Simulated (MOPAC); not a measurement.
# AM1 run of GeSiH6O (SMILES O[SiH2][GeH3])

Aim: the vertical ionisation energy of GeSiH6O at AM1, from 2 runs. 

The results are computed with MOPAC 23.2.5.

1 further run of the same task is left out (it didn't finish).

## 1. The molecule

GeSiH6O: 9 atoms, total charge 0, spin state singlet. As SMILES, `O[SiH2][GeH3]`. Geometry: optimised at AM1. This is one conformer, not always the lowest.

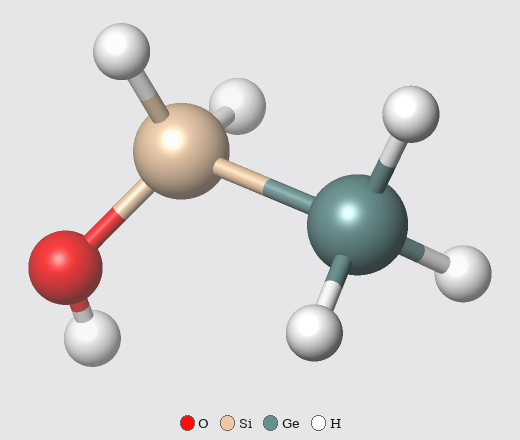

Viewed from a chosen angle; oxygen red, silicon light orange, germanium teal, hydrogen white.

## 2. Vibrational wavenumbers at AM1

geh6osi.mop reads:

```
AM1 THERMO FORCE AUX(PRECISION=9) THREADS=1
GeH6OSi
O[SiH2][GeH3]
O     -1.782436 +1     0.806974 +1    -0.782453 +1
Si    -0.041572 +1     0.700902 +1    -0.625516 +1
Ge     0.668494 +1    -0.949027 +1     0.903401 +1
H     -2.207174 +1     0.029095 +1    -1.124850 +1
H      0.597492 +1     0.309393 +1    -1.865440 +1
H      0.411606 +1     1.981083 +1    -0.121158 +1
H      1.983995 +1    -0.484860 +1     1.570742 +1
H      0.917329 +1    -2.294444 +1     0.183051 +1
H     -0.412435 +1    -1.131360 +1     1.994617 +1
```

Command:

```console
$ mopac geh6osi.mop
```

geh6osi.out:

```text
MOPAC v23.2.5
AM1 CALCULATION RESULTS
[...]
           Empirical Formula: H6 O Si Ge  =     9 atoms
      MOLECULAR POINT GROUP   :   C1
[...]
 DIPOLE           X         Y         Z       TOTAL
 POINT-CHG.    -0.415    -2.623     0.582     2.719
 HYBRID         0.225     1.663     0.505     1.753
 SUM           -0.190    -0.960     1.087     1.463
          GRADIENT NORM =   0.07340
[...]
          ZERO POINT ENERGY      30.887 KCAL/MOL
[...]
 FREQUENCY            56.08         Ge3 -- H 7         +22.0% (439.0%)      0.0%
[...]
 FREQUENCY           148.46         O 1 -- Si2         +25.9% (191.4%)      0.8%
[...]
 FREQUENCY          1973.81         Ge3 -- H 8         +69.6% ( 83.4%)     99.8%
[...]
 FREQUENCY          2247.25         Si2 -- H 5         +72.3% ( 84.9%)     99.4%
[...]
 FREQUENCY          2262.34         Si2 -- H 6         +71.8% ( 85.3%)     99.4%
[...]
 FREQUENCY          3582.27         O 1 -- H 4         +99.6% (100.0%)     99.9%
[...]
   TEMP. (K)   PARTITION FUNCTION   H.O.F.    ENTHALPY  HEAT CAPACITY ENTROPY
                                   KCAL/MOL   CAL/MOLE    CAL/K/MOL  CAL/K/MOL
 298.00  VIB.     0.3692D+02                  2729.7074    18.5710    16.3317
         ROT.     0.1088D+06                   888.2803     2.9808    26.0268
         INT.     0.4017D+07                  3617.9877    21.5518    42.3585
         TRA.     0.1314D+28                  1480.4672     4.9680    40.3261
         TOT.                      -45.242    5098.4549    26.5198    82.6846
 200.00  VIB.     0.8331D+01                  1166.0913    12.9808    10.0433
         ROT.     0.5982D+05                   596.1613     2.9808    24.8381
[...]
           FORCE CONSTANT IN CARTESIAN COORDINATES (Millidynes/A)
    ATOM   CHEMICAL       X               Y               Z
   NUMBER   SYMBOL  FORCE CONSTANT  FORCE CONSTANT  FORCE CONSTANT
      1       O        5.810771        1.506555        5.056931
      2      Si        5.870262        2.605490        4.620240
      3      Ge        3.432200        2.648003        3.588325
      4       H        1.966600        1.227208        4.614583
      5       H        0.639971        0.665338        2.067639
      6       H        0.494737        0.743618        2.159358
      7       H        1.726666        0.113160        0.660526
      8       H        0.187677        0.323663        1.999174
      9       H        0.961039        0.960160        0.579672
[...]
 * JOB ENDED NORMALLY *
[...]
```

It took 0.14 s on 1 thread of Arm Neoverse N1, shared host.

## 3. The doublet cation: the energy at AM1

input.mop reads:

```
DISP CHARGE=1 UHF 1SCF AM1 AUX(PRECISION=9) THREADS=1
GeH6OSi

O -1.782436 1 0.806974 1 -0.782453 1
Si -0.041572 1 0.700902 1 -0.625516 1
Ge 0.668494 1 -0.949027 1 0.903401 1
H -2.207174 1 0.029095 1 -1.124850 1
H 0.597492 1 0.309393 1 -1.865440 1
H 0.411606 1 1.981083 1 -0.121158 1
H 1.983995 1 -0.484860 1 1.570742 1
H 0.917329 1 -2.294444 1 0.183051 1
H -0.412435 1 -1.131360 1 1.994617 1
```

Command:

```console
$ mopac input.mop
```

input.out:

```text
MOPAC v23.2.5
AM1 CALCULATION RESULTS
[...]
           Empirical Formula: H6 O Si Ge  =     9 atoms
      MOLECULAR POINT GROUP   :   C1
[...]
     SCF FIELD WAS ACHIEVED
[...]
                              SUM =        184.24762 KCAL/MOL = FINAL HEAT OF FORMATION
          TOTAL ENERGY            =       -558.91876 EV
          ELECTRONIC ENERGY       =      -1433.46292 EV
          CORE-CORE REPULSION     =        874.54416 EV
          COSMO AREA              =        126.01 SQUARE ANGSTROMS
          COSMO VOLUME            =        117.97 CUBIC ANGSTROMS
          IONIZATION POTENTIAL    =         16.147633 EV
          ALPHA SOMO LUMO (EV)    =        -16.148 -7.322
          BETA  SOMO LUMO (EV)    =        -16.888 -9.686
          NO. OF ALPHA ELECTRONS  =         10
          NO. OF BETA  ELECTRONS  =          9
          MOLECULAR WEIGHT        =        122.7223         POINT GROUP:  C1
[...]
                             CARTESIAN COORDINATES
   1    O       -1.782436000     0.806974000    -0.782453000
   2   Si       -0.041572000     0.700902000    -0.625516000
   3   Ge        0.668494000    -0.949027000     0.903401000
   4    H       -2.207174000     0.029095000    -1.124850000
   5    H        0.597492000     0.309393000    -1.865440000
   6    H        0.411606000     1.981083000    -0.121158000
   7    H        1.983995000    -0.484860000     1.570742000
   8    H        0.917329000    -2.294444000     0.183051000
   9    H       -0.412435000    -1.131360000     1.994617000
           Empirical Formula: H6 O Si Ge  =     9 atoms
      MOLECULAR POINT GROUP   :   C1
[...]
              NET ATOMIC CHARGES AND DIPOLE CONTRIBUTIONS
  ATOM NO.   TYPE          CHARGE      No. of ELECS.   s-Pop       p-Pop
    1          O          -0.453769        6.4538     1.85199     4.60178
    2         Si           1.200619        2.7994     0.88433     1.91505
    3         Ge          -0.306011        4.3060     1.03399     3.27202
    4          H           0.275610        0.7244     0.72439
    5          H          -0.123170        1.1232     1.12317
    6          H          -0.098799        1.0988     1.09880
    7          H           0.171514        0.8285     0.82849
    8          H           0.164961        0.8350     0.83504
    9          H           0.169046        0.8310     0.83095
 DIPOLE           X         Y         Z       TOTAL
 POINT-CHG.     0.430     0.941    -1.913     2.175
 HYBRID        -0.406    -0.796    -0.003     0.894
 SUM            0.024     0.145    -1.916     1.921
[...]
                    (S**2)  =    0.768105
[...]
 * JOB ENDED NORMALLY *
[...]
```

Wall time 0.04 s (1 thread of Arm Neoverse N1, shared host).

## 4. Outcome

At AM1:

| quantity | value |
| --- | --- |
| run 2, AM1: heat of formation | -45.2 kcal/mol |
| run 2, AM1: lowest harmonic wavenumber | 56 cm⁻¹ |
| run 2, AM1: highest harmonic wavenumber | 3582 cm⁻¹ |
| run 2, AM1: zero-point energy | 129.2 kJ/mol |
| doublet cation: total energy | -20.53989 Eh |
| doublet cation: HOMO energy (over α and β) | -16.15 eV |
| doublet cation: LUMO energy (over α and β) | -9.69 eV |
| doublet cation: heat of formation | 184.2 kcal/mol |
| doublet cation: ⟨S²⟩ | 0.768 |
| vertical ionisation energy (to the doublet cation) | 9.952 eV |

In words: The vertical ionisation energy comes to 9.95 eV (960 kJ/mol). All 21 modes (run 2, AM1) are real, so the shape is a minimum at this level.
